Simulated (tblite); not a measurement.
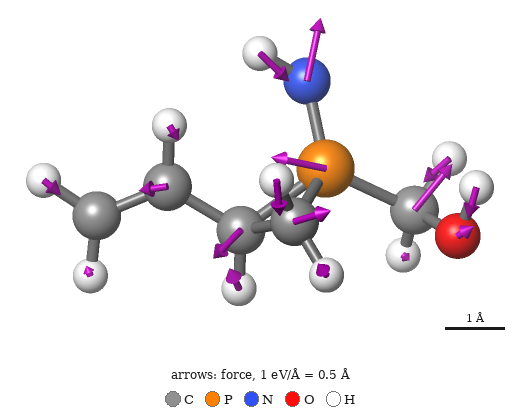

Starting geometry of C₅H₁₀NOP with the computed forces as purple arrows. The picture is a ball-and-stick view, seen face on.

Method: tblite, GFN2-xTB geometry optimisation, gas phase. 

> What follows when this structure is relaxed?

It isn't relaxed: the largest force vector, on the N atom, is 2.24 eV/Å. The final displacements have little in common with the starting forces (cosine between the two patterns 0.14). The largest move after the best rigid fit is that of an H atom, 1.59 Å. By element the largest moves are H 1.59 Å, O 1.22 Å, N 0.76 Å, C 0.40 Å, P 0.38 Å. Some distances before and after: C–H 1.126 → 1.084 Å, C–C 1.532 → 1.570 Å, C–P 1.812 → 1.850 Å, C–H 1.139 → 1.103 Å. Among the angles between lasting bonds that change: C–P–N 114.9° → 133.6°, N–P–C 120.4° → 106.7°, C–P–N 121.5° → 131.9°. Among other motions, torsion angles change about C–P by about 80°, C–O by about 35°. The energy falls by 22.2 kcal/mol in 147 geometry steps.
